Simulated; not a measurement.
# STM images of Au(533)

Constant-current images of Au(533), simulated with PBE, 22 × 8 k-points in the plane, at a sample bias of −1.2 V and +1.2 V. Heights count from the topmost atom.

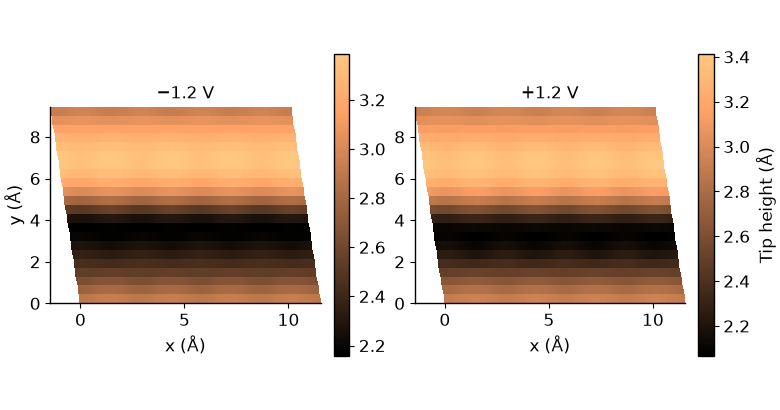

At −1.2 V, where electrons tunnel out of filled states of the sample, the tip stands highest along rows of Au atoms, the edges of this face's steps, and its height varies by 1.23 Å. At +1.2 V, where electrons tunnel into empty states of the sample, the tip stands highest along rows of Au atoms, the edges of this face's steps, and its height varies by 1.34 Å. Both polarities show the maximum at the same kind of site. The images rest on the density of states at the tip's centre (Tersoff–Hamann), without a real tip's shape or forces.

Cost of the run (SCF and DOS, PBE, Au, 11 atoms, k-mesh 22×8×1, cutoff 420 eV): 5.5 min of wall time on 4 threads of Arm Neoverse V2, shared host.
